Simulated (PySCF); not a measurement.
**C₂H₅F₂OSi₂ (doublet): density, localisation and related maps**

```xyz
12

F     2.0316    1.3299    0.3668
C     0.9340    0.8271   -0.3249
C    -0.2967    0.7752    0.5897
Si   -1.3618   -0.7009    0.0462
F    -2.4767   -0.2432   -1.0146
O    -0.2495   -1.5609   -0.7628
Si    1.2895   -0.9790   -0.9540
H     0.7684    1.5365   -1.1444
H     0.0590    0.6150    1.6091
H    -0.8231    1.7290    0.5881
H    -1.9886   -1.5411    1.0351
H     2.1153   -1.7884   -0.0603
```

Geometry: GFN2-xTB.

Method: PySCF, UKS B3LYP, pcH-1 on C F H O Si, non-relativistic, mean-field spin-orbit, GIAO.

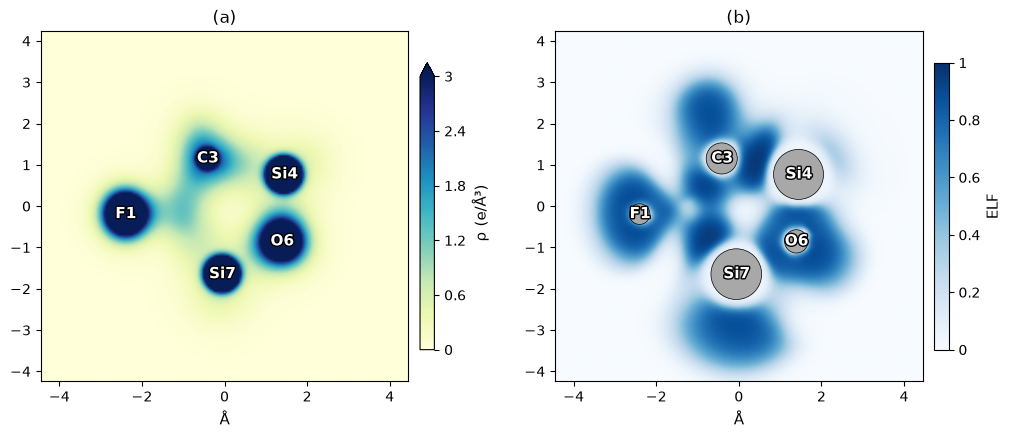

Figure 1. (a) electron density; (b) electron localisation function on the plane of atoms C3, Si4 and O6. Grey discs cover the atomic cores in the ELF map.

**Describe what can be read from this map.**

Atoms in the plane: F, C, Si and O. Si–O (1.62 Å): ρ is about 1.2 e/Å³ halfway; the ELF peaks at about 0.85 between the atoms: a polar covalent bond. C–Si (1.90 Å): the density is about 0.95 e/Å³ at the midpoint; the ELF peaks at about 0.95 between the atoms (a shared electron pair). The ELF also peaks beside O6 and F1, away from the bonds: non-bonding electrons, paired or unpaired.

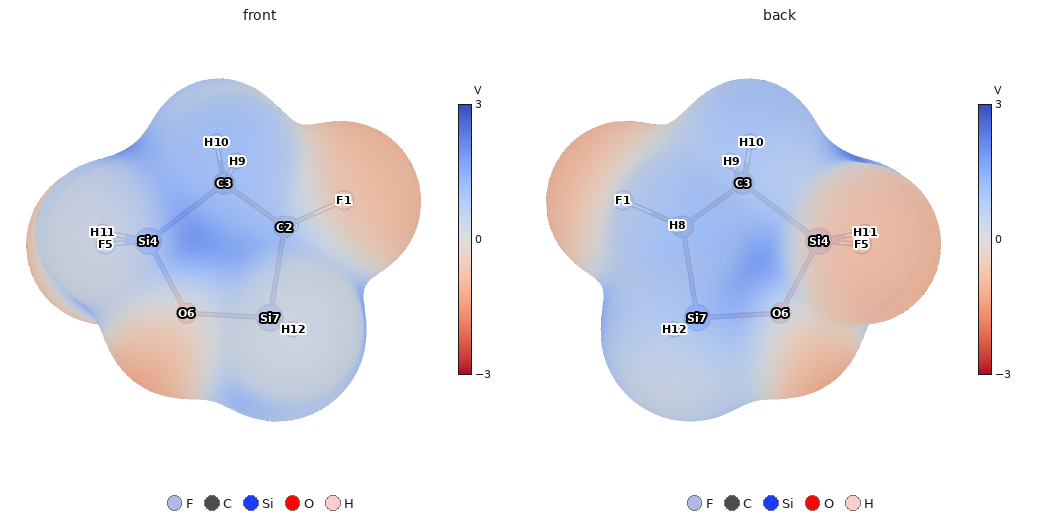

Figure 2. The molecular electrostatic potential painted on the density surface at 0.002 e/bohr³, seen from the front and from behind; the colour scale runs from red (negative) to blue (positive).

**Which sites attract a positive test charge, and which a negative one?**

A positive charge is drawn to the negative regions and a negative charge to the positive ones. The most negative region (about −1.1 V, or −25 kcal/mol for a unit charge) lies over O6, the most positive (about +1.9 V, or +44 kcal/mol for a unit charge) over Si4. O6 is a likely acceptor of a hydrogen bond.

Timing: the PySCF run behind this (12 atoms in its input) took 74 s on one thread of Arm Neoverse V2, with a peak memory of 0.94 GiB. The host was shared with other jobs.
